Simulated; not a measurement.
# Neighbours in PtC, shell by shell

PtC in the cubic space group Fm3̄m, with a = 4.466 Å. This is the relaxed structure, by PBE.

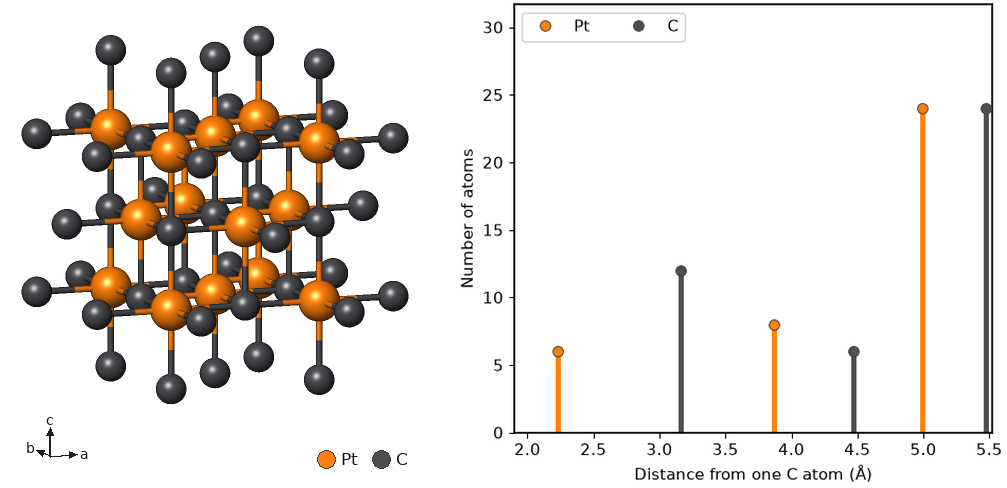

Counting outward from one C, the atoms come in shells: 6 Pt at 2.23 Å, 12 C at 3.16 Å, 8 Pt at 3.87 Å and 6 C at 4.47 Å. A pair distribution function has its peaks at these distances, each broadened by the atoms' motion. The nearest other C atoms lie 3.16 Å away, 1.41 times as far as the first shell.

| distance (Å) | element | atoms |
| --- | --- | --- |
| 2.233 | Pt | 6 |
| 3.158 | C | 12 |
| 3.868 | Pt | 8 |
| 4.466 | C | 6 |
| 4.993 | Pt | 24 |
| 5.469 | C | 24 |

This arrangement was built for the calculation; it isn't taken from a measured crystal.

Cost of the run (cell relaxation, PBE, PtC, 2 atoms, k-mesh 16×16×16, cutoff 420 eV): 5.1 s of wall time on 2 threads of Arm Neoverse V2, shared host.
